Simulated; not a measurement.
**H3N2 (SMILES [NH]N) (doublet): density, localisation and related maps**

Input file:

```
crystal:
  periodic: [false, false, false]
  atoms:
    - {symbol: N, position_ang: [-0.187713, -0.817923, 0.454316]}
    - {symbol: N, position_ang: [-0.128730, 0.235461, -0.368556]}
    - {symbol: H, position_ang: [0.759859, -0.951123, 0.811313]}
    - {symbol: H, position_ang: [-1.030953, 0.592386, -0.640087]}
    - {symbol: H, position_ang: [0.587527, 0.941189, -0.256985]}
basis:
  gaussian: {orbitals: def2-TZVPP}
magnetization: {spin_polarized: true, initial_magnetization: 1}
hamiltonian: {xc: pbe0, dispersion: d4}
output: {orbitals: {seedname: orbitals}}
```

Run with:

```sh
dft run in.yaml --threads 4 --pin off --events-out ev --progress --plain --max-ram 10444MiB
```

Geometry: PBE0-D4/def2-TZVP.

Level of theory: UKS PBE0-D4/def2-TZVPP.

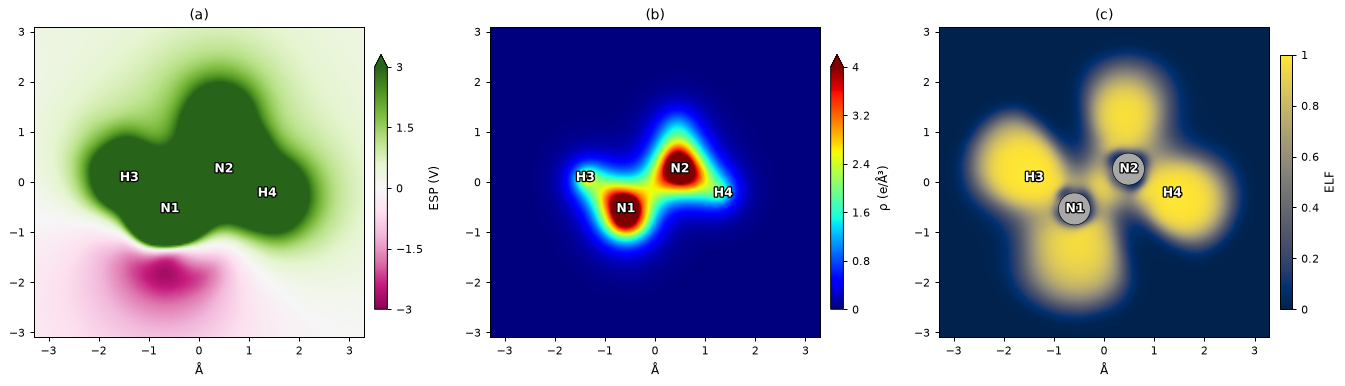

Figure 1. (a) electrostatic potential; (b) total electron density; (c) ELF on the plane of atoms N2, N1 and H3. Grey discs cover the atomic cores in the ELF map.

What does the map show?

The section cuts through N and H sites. N–N (1.34 Å): ρ at the midpoint is about 2.6 e/Å³; the ELF peaks at about 0.90 between the atoms (localised, covalent bonding). N–H (1.01 Å): ρ at the midpoint is about 3 e/Å³; the ELF climbs to about 1 towards the hydrogen, as it does in any bond to H; a covalent bond by its length. The ELF also peaks beside N1, away from the bonds: non-bonding electrons, paired or unpaired. In this plane, outside the dense part of the molecule, the potential is most negative (−2.7 V) near N1.

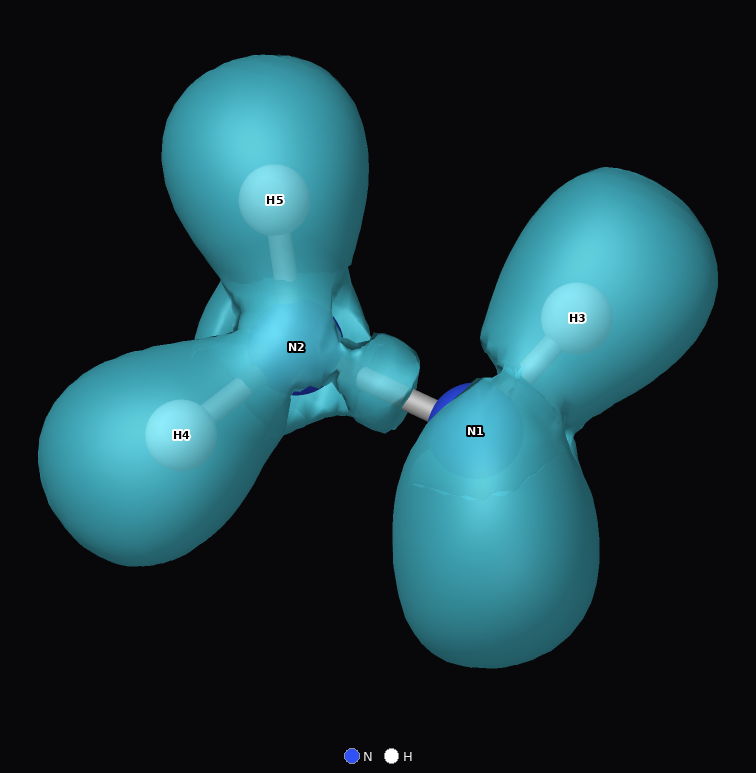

Figure 2. Isosurface of the ELF at 0.75 (cyan), seen across its widest extent. Only the valence region is drawn (cores and ρ < 0.01 e/Å³ removed).

Where are the electrons localised?

At this value the surface marks out two joined regions spread over several atoms (H, N), in which their bonds and any lone pairs are merged.

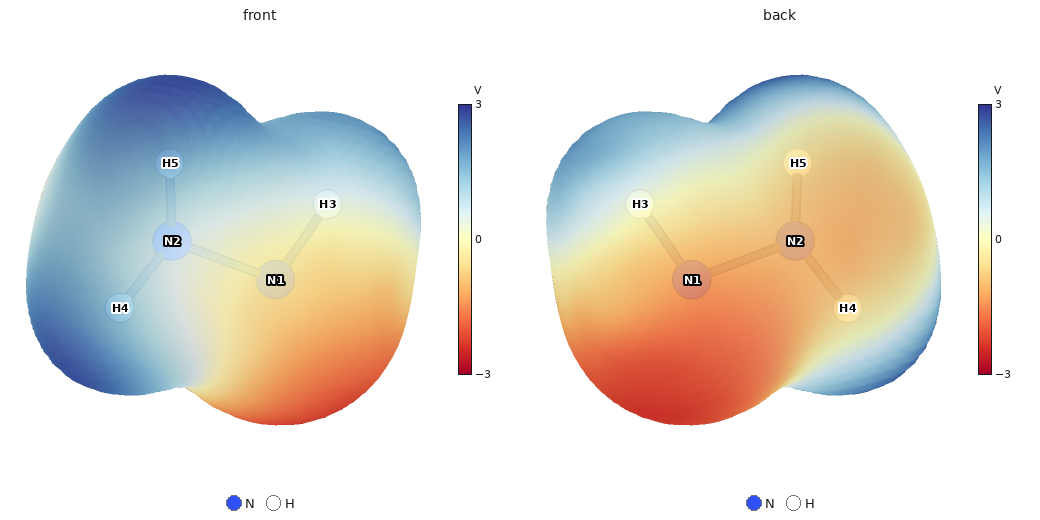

Figure 3. The electrostatic potential painted on the density surface at 0.004 e/bohr³, seen from the front and from behind; red is negative and blue positive.

Where is the surface potential most negative and most positive?

The most negative region (about −2.4 V) lies over N1, the most positive (about +2.8 V) over H5. N1 is a likely acceptor of a hydrogen bond.

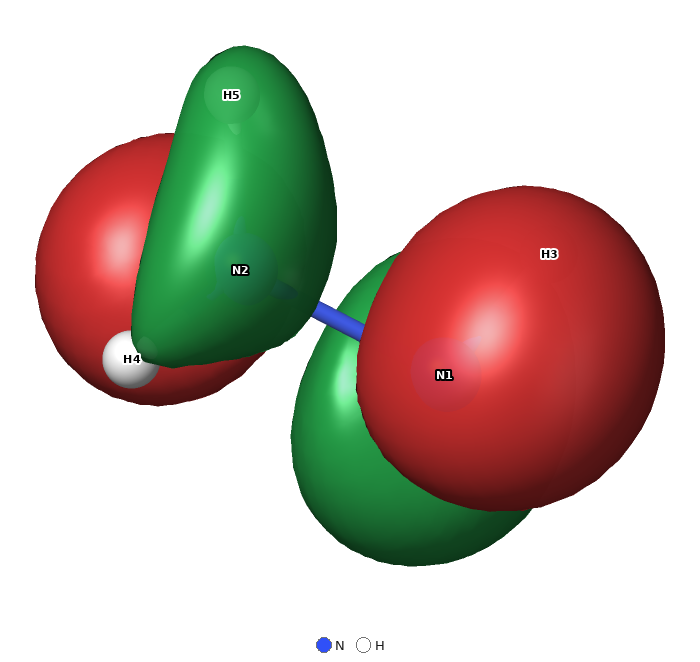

Figure 4. One frontier orbital at ±0.15 Å⁻³ᐟ² (green and red are the two phases), seen at a tilt.

Which orbital is it: HOMO (β) or LUMO (β)?

The LUMO (β), at −0.63 eV. It lies mainly on N1 (about 60 %), N2 (about 25 %) and H3 (about 5 %); π-antibonding (π*) across N1–N2.

Run time: the PBE0-D4/def2-TZVPP single point behind this (5 atoms in its input) took 0.72 s (wall time) on 4 threads of Arm Neoverse V1. The host was shared, and the program was a development build.
